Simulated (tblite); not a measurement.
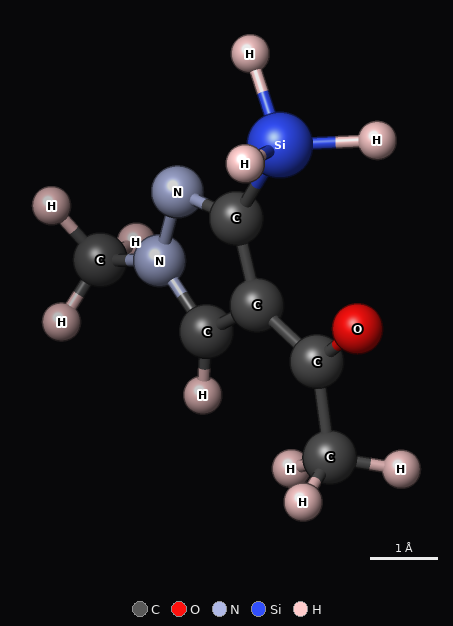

Fig. 1: The starting structure (ball-and-stick view, seen at a tilt).

**C$_{6}$H$_{10}$N$_{2}$OSi: geometry relaxation**

The run: geometry relaxation of C$_{6}$H$_{10}$N$_{2}$OSi. Method and program: GFN2-xTB geometry optimisation, gas phase (tblite 0.8.0).

It belongs to a series of runs on one base structure; here: H replaced by SiH3.

## Input
```
{"job": {"kind": "relax", "xc": "GFN2-xTB", "basis": "xTB"}, "charge": 0, "multiplicity": 1}
C      2.893200    -0.558700    -0.236300
C      1.828000     0.506100    -0.234000
O      2.151300     1.728800    -0.359700
C      0.420100     0.167300    -0.062900
C     -0.088900    -1.112300     0.115100
N     -1.440800    -1.023700     0.230800
C     -2.338100    -2.116600     0.415600
N     -1.787900     0.265000     0.160400
C     -0.667800     0.989900    -0.018200
Si    -0.673000     2.810900    -0.175300
H      3.551600    -0.487600     0.648700
H      3.474400    -0.476400    -1.180800
H      2.355400    -1.541100    -0.188700
H      0.422300    -2.065600     0.138800
H     -2.678300    -2.506000    -0.572600
H     -3.238400    -1.698100     0.937000
H     -1.927000    -2.910400     1.075600
H     -2.088400     3.252100    -0.285400
H     -0.138600     3.511500     1.008800
H     -0.034200     3.275600    -1.420000
```

The first line tells a small driver script what to run in tblite; the rest is the geometry in Å.

Hardware: 1 CPU thread, shared host.

Launch command:
```bash
OMP_NUM_THREADS=1 python <driver script> task.json out
```

## What the program printed
```
step      E/eV     max force
  0    -804.36595    3.812
  1    -804.62305    3.615
  2    -804.73611    0.780
  3    -804.76652    0.427
  4    -804.79277    0.294
  5    -804.80367    0.248
  6    -804.81095    0.164
  7    -804.81526    0.133
  8    -804.81995    0.156
  9    -804.82444    0.144
 10    -804.82796    0.154
 11    -804.83034    0.119
 12    -804.83231    0.117
 13    -804.83446    0.119
 14    -804.83698    0.148
 15    -804.84015    0.150
 16    -804.84470    0.216
 17    -804.85064    0.229
 18    -804.85628    0.202
 19    -804.86036    0.163
 20    -804.86339    0.150
 21    -804.86645    0.201
 22    -804.86997    0.167
 23    -804.87291    0.111
 24    -804.87495    0.097
 25    -804.87682    0.127
 26    -804.87902    0.137
 27    -804.88111    0.109
 28    -804.88245    0.080
 29    -804.88310    0.044
 30    -804.88348    0.042
 31    -804.88381    0.047
 32    -804.88411    0.037
 33    -804.88438    0.033
 34    -804.88465    0.042
 35    -804.88496    0.052
 36    -804.88528    0.052
 37    -804.88564    0.048
 38    -804.88605    0.055
 39    -804.88649    0.058
 40    -804.88690    0.042
 41    -804.88723    0.036
 42    -804.88751    0.037
 43    -804.88776    0.037
 44    -804.88797    0.031
 45    -804.88812    0.027
 46    -804.88824    0.025
 47    -804.88834    0.022
 48    -804.88845    0.024
 49    -804.88856    0.028
 50    -804.88868    0.037
 51    -804.88879    0.033
 52    -804.88888    0.021
 53    -804.88895    0.020
 54    -804.88900    0.022
 55    -804.88909    0.026
 56    -804.88921    0.035
 57    -804.88938    0.036
 58    -804.88956    0.030
 59    -804.88973    0.029
 60    -804.88994    0.043
 61    -804.89021    0.043
 62    -804.89051    0.049
 63    -804.89079    0.043
 64    -804.89111    0.051
 65    -804.89159    0.079
 66    -804.89235    0.089
 67    -804.89334    0.085
 68    -804.89425    0.071
 69    -804.89481    0.065
 70    -804.89459    0.122
 71    -804.89548    0.060
 72    -804.89576    0.037
 73    -804.89622    0.030
 74    -804.89643    0.031
 75    -804.89673    0.033
 76    -804.89703    0.037
 77    -804.89736    0.037
 78    -804.89770    0.064
 79    -804.89808    0.053
 80    -804.89893    0.069
 81    -804.89938    0.062
 82    -804.90006    0.071
 83    -804.90081    0.055
 84    -804.90163    0.062
 85    -804.90255    0.056
 86    -804.90332    0.056
 87    -804.90295    0.168
 88    -804.90425    0.059
 89    -804.90466    0.054
 90    -804.90588    0.069
 91    -804.90642    0.066
 92    -804.90711    0.054
 93    -804.90767    0.054
 94    -804.90818    0.070
 95    -804.90866    0.076
 96    -804.90917    0.070
 97    -804.91001    0.062
 98    -804.91046    0.054
 99    -804.91101    0.051
100    -804.91158    0.054
101    -804.91223    0.046
102    -804.91280    0.044
103    -804.91312    0.062
104    -804.91353    0.063
105    -804.91381    0.050
106    -804.91438    0.047
107    -804.91471    0.054
108    -804.91546    0.071
109    -804.91611    0.065
110    -804.91667    0.054
111    -804.91708    0.083
112    -804.91748    0.057
113    -804.91792    0.048
114    -804.91830    0.047
115    -804.91874    0.042
116    -804.91911    0.036
117    -804.91933    0.035
118    -804.91951    0.031
119    -804.91971    0.027
120    -804.91992    0.029
121    -804.92009    0.032
122    -804.92024    0.031
123    -804.92039    0.023
124    -804.92054    0.027
125    -804.92071    0.032
126    -804.92092    0.040
127    -804.92118    0.043
128    -804.92144    0.037
129    -804.92173    0.035
130    -804.92203    0.042
131    -804.92243    0.042
132    -804.92282    0.044
133    -804.92316    0.036
134    -804.92336    0.025
135    -804.92346    0.025
136    -804.92352    0.019
137    -804.92357    0.013
138    -804.92362    0.012
139    -804.92365    0.012
140    -804.92367    0.009
```

## Trajectory as extended XYZ (Å, eV, eV/Å), 5 of the 141 frames kept, from step=0 to step=140
```
20
Properties=species:S:1:pos:R:3:forces:R:3 step=0 energy=-804.36595
C     2.8932   -0.5587   -0.2363   -0.7040  -0.9940  -0.1550
C     1.8280    0.5061   -0.2340    0.7850   3.7290  -0.0940
O     2.1513    1.7288   -0.3597   -0.9450  -2.9850   0.2990
C     0.4201    0.1673   -0.0629    2.0140  -1.9670   0.0260
C    -0.0889   -1.1123    0.1151   -0.4710  -0.9820  -0.0420
N    -1.4408   -1.0237    0.2308    2.0920   0.5230  -0.0510
C    -2.3381   -2.1166    0.4156   -1.3210   0.2550   0.3570
N    -1.7879    0.2650    0.1604    0.1000   0.4430  -0.0710
C    -0.6678    0.9899   -0.0182   -2.4120  -0.2450   0.2680
Si   -0.6730    2.8109   -0.1753   -0.3360   1.8610  -0.2760
H     3.5516   -0.4876    0.6487   -0.2900   0.1860  -0.6170
H     3.4744   -0.4764   -1.1808   -0.2660  -0.0830   0.8130
H     2.3554   -1.5411   -0.1887    0.8930   0.6670  -0.1830
H     0.4223   -2.0656    0.1388   -0.3010   0.1620   0.0390
H    -2.6783   -2.5060   -0.5726    0.3310   0.0200   0.7000
H    -3.2384   -1.6981    0.9370    0.5560  -0.3620  -0.4440
H    -1.9270   -2.9104    1.0756   -0.0260   0.5090  -0.6820
H    -2.0884    3.2521   -0.2854    0.2030  -0.2090   0.0580
H    -0.1386    3.5115    1.0088    0.0750  -0.3030  -0.1550
H    -0.0342    3.2756   -1.4200    0.0220  -0.2250   0.2110
20
Properties=species:S:1:pos:R:3:forces:R:3 step=35 energy=-804.88496
C     2.9213   -0.4230   -0.2633    0.0070   0.0090  -0.0010
C     1.7652    0.5460   -0.2016    0.0150   0.0220   0.0060
O     1.9394    1.7503   -0.2902   -0.0160  -0.0080  -0.0020
C     0.4270    0.0293   -0.0334    0.0020  -0.0070  -0.0100
C    -0.1117   -1.2372    0.1410   -0.0280   0.0050   0.0070
N    -1.4394   -1.0698    0.2463   -0.0140  -0.0170   0.0160
C    -2.4511   -2.0715    0.4255   -0.0180   0.0010  -0.0060
N    -1.7959    0.2152    0.1437    0.0140  -0.0230   0.0150
C    -0.6912    0.9080   -0.0238    0.0100  -0.0050  -0.0070
Si   -0.5749    2.7725   -0.2070   -0.0110   0.0220   0.0010
H     3.5577   -0.2643    0.6062   -0.0210  -0.0170   0.0140
H     3.5216   -0.2027   -1.1439   -0.0040  -0.0040  -0.0100
H     2.5916   -1.4562   -0.2908   -0.0020   0.0080   0.0040
H     0.3332   -2.2114    0.2086   -0.0010   0.0350  -0.0070
H    -2.7590   -2.4861   -0.5378    0.0170  -0.0180   0.0040
H    -3.3114   -1.5905    0.8873   -0.0180  -0.0140   0.0000
H    -2.0909   -2.8768    1.0659    0.0310   0.0350  -0.0220
H    -1.9734    3.2309   -0.2057    0.0190   0.0060   0.0110
H     0.1092    3.3246    0.9584    0.0160  -0.0060  -0.0020
H     0.0275    3.1234   -1.4885    0.0000  -0.0220  -0.0100
20
Properties=species:S:1:pos:R:3:forces:R:3 step=70 energy=-804.89459
C     2.9055   -0.4223   -0.2468   -0.0570   0.0130   0.0050
C     1.7516    0.5496   -0.2706   -0.0220  -0.0100  -0.0240
O     1.9177    1.7406   -0.4695    0.0280   0.0440   0.0120
C     0.4200    0.0443   -0.0352   -0.0150  -0.0460   0.0010
C    -0.1108   -1.2242    0.1348   -0.0590  -0.0360   0.0240
N    -1.4360   -1.0625    0.2803   -0.0170  -0.0400  -0.0020
C    -2.4383   -2.0806    0.4187    0.0180  -0.0010   0.0010
N    -1.7974    0.2241    0.2157    0.0390  -0.0450  -0.0100
C    -0.6983    0.9198    0.0245    0.0330   0.0020  -0.0300
Si   -0.5666    2.7764   -0.1942   -0.0330   0.0790   0.0120
H     3.3691   -0.3674    0.7341    0.0450  -0.0050   0.1130
H     3.6491   -0.1292   -0.9796    0.0640   0.0440  -0.0690
H     2.5865   -1.4424   -0.4245   -0.0420  -0.0400  -0.0360
H     0.3407   -2.1965    0.1641   -0.0140   0.0050  -0.0050
H    -2.6206   -2.5730   -0.5398   -0.0120   0.0080  -0.0060
H    -3.3546   -1.5958    0.7496   -0.0020  -0.0150  -0.0010
H    -2.1316   -2.8322    1.1462    0.0200   0.0290   0.0260
H    -1.9393    3.2746   -0.0187    0.0020   0.0050  -0.0140
H     0.2685    3.3400    0.8598    0.0250   0.0020   0.0240
H    -0.1201    3.0673   -1.5516   -0.0020   0.0090  -0.0230
20
Properties=species:S:1:pos:R:3:forces:R:3 step=105 energy=-804.91381
C     2.8867   -0.4355   -0.2379    0.0040   0.0100  -0.0160
C     1.7546    0.5587   -0.3289    0.0080  -0.0120  -0.0180
O     1.9340    1.7449   -0.5387    0.0200  -0.0170   0.0060
C     0.4173    0.0519   -0.1242    0.0100  -0.0020   0.0490
C    -0.1005   -1.2176    0.0782   -0.0100  -0.0010  -0.0040
N    -1.4238   -1.0624    0.2388   -0.0090   0.0050   0.0030
C    -2.4073   -2.0765    0.4848   -0.0170   0.0080   0.0110
N    -1.7935    0.2202    0.1619    0.0020   0.0040   0.0080
C    -0.7030    0.9229   -0.0588    0.0080  -0.0040   0.0240
Si   -0.5828    2.7911   -0.1974    0.0010  -0.0050  -0.0070
H     3.0034   -0.7394    0.8011    0.0010   0.0050   0.0140
H     3.8133    0.0153   -0.5819    0.0050   0.0180   0.0030
H     2.6631   -1.3212   -0.8261    0.0020  -0.0050  -0.0320
H     0.3615   -2.1846    0.1161   -0.0080   0.0070  -0.0070
H    -2.5059   -2.7440   -0.3740    0.0150   0.0080   0.0130
H    -3.3537   -1.5685    0.6580   -0.0220  -0.0200  -0.0090
H    -2.1420   -2.6613    1.3671    0.0010  -0.0190  -0.0120
H    -1.9432    3.2753    0.0759   -0.0010   0.0180  -0.0180
H     0.3134    3.2929    0.8413   -0.0200  -0.0010  -0.0060
H    -0.1967    3.1486   -1.5582    0.0110   0.0040  -0.0020
20
Properties=species:S:1:pos:R:3:forces:R:3 step=140 energy=-804.92367
C     2.8834   -0.4417   -0.2988    0.0070   0.0050  -0.0010
C     1.7587    0.5636   -0.2685    0.0020   0.0020   0.0010
O     1.9447    1.7593   -0.4080    0.0010   0.0000  -0.0030
C     0.4216    0.0575   -0.0592    0.0000  -0.0010   0.0020
C    -0.1003   -1.2119    0.1315   -0.0010  -0.0040   0.0000
N    -1.4253   -1.0565    0.2796   -0.0030   0.0030   0.0010
C    -2.4078   -2.0780    0.5026    0.0010   0.0030   0.0000
N    -1.7937    0.2263    0.1956   -0.0020   0.0020   0.0050
C    -0.6996    0.9288   -0.0091   -0.0020  -0.0010  -0.0030
Si   -0.5802    2.7913   -0.2180   -0.0070  -0.0020  -0.0050
H     2.9375   -0.9547    0.6597    0.0000  -0.0030  -0.0060
H     3.8269    0.0610   -0.4949   -0.0040  -0.0020   0.0020
H     2.6949   -1.1823   -1.0734    0.0020  -0.0010   0.0020
H     0.3606   -2.1790    0.1697    0.0040  -0.0020   0.0050
H    -2.4632   -2.7544   -0.3529   -0.0010   0.0000   0.0000
H    -3.3687   -1.5850    0.6354    0.0070  -0.0030  -0.0020
H    -2.1665   -2.6549    1.3973   -0.0040   0.0040  -0.0040
H    -1.9643    3.2752   -0.1123    0.0030   0.0070   0.0030
H     0.2084    3.3537    0.8742   -0.0030  -0.0080  -0.0010
H    -0.0722    3.0924   -1.5533   -0.0020  -0.0010   0.0030
```

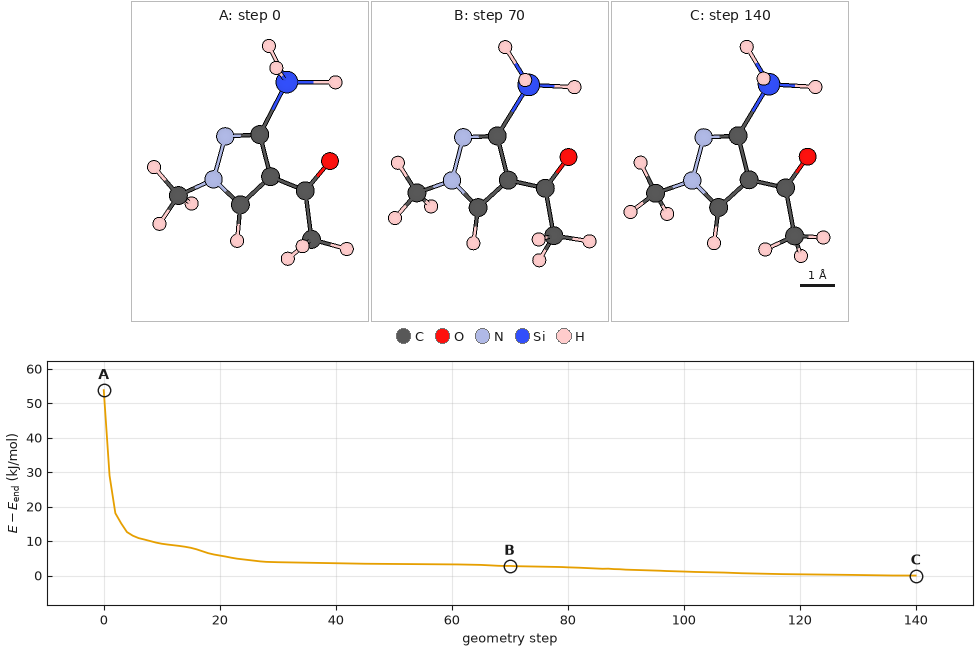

Fig. 2: Frames of the relaxation (ball-and-stick view, seen at an oblique angle) above the curves, on which the letters mark them (steps are counted from 0).

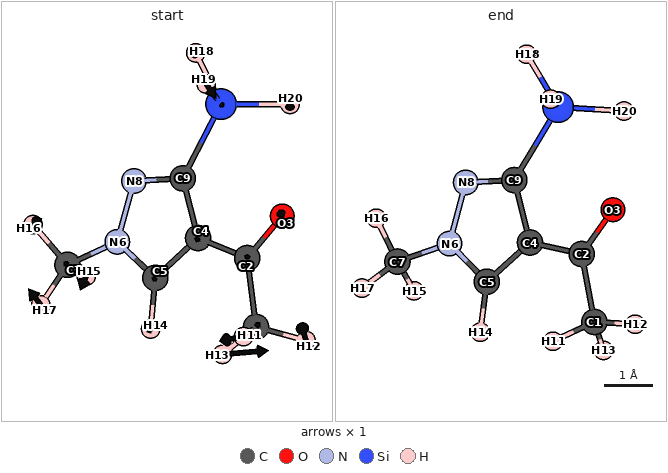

Fig. 3: Before (left) and after (right) the relaxation, at one scale (ball-and-stick view, seen at an oblique angle). The black arrows give the displacements, at true length. H13 moves most after the best rigid fit: 1.02 Å. Largest moves by element: H 1.02 Å, O 0.22 Å, C 0.14 Å, Si 0.10 Å, N 0.06 Å. Among the contacts that change: C4–C9 1.365 → 1.421 Å, C2–O3 1.271 → 1.218 Å, C9–Si10 1.828 → 1.878 Å, C1–H13 1.121 → 1.088 Å. Among the angles that change: C2–C4–C9 129.3° → 121.4°, C2–C4–C5 125.7° → 133.6°, C7–N6–N8 125.6° → 120.3°. After 140 geometry steps the energy has fallen by 53.8 kJ/mol. Largest force component: 3.7 eV/Å at the start, 0.008 eV/Å at the end. (Atoms are counted from 1 in the order of the input.)

## Summary

| quantity | value |
| --- | --- |
| outcome | converged |
| total energy | −804.9237 eV |
| peak memory | 0.18 GiB |
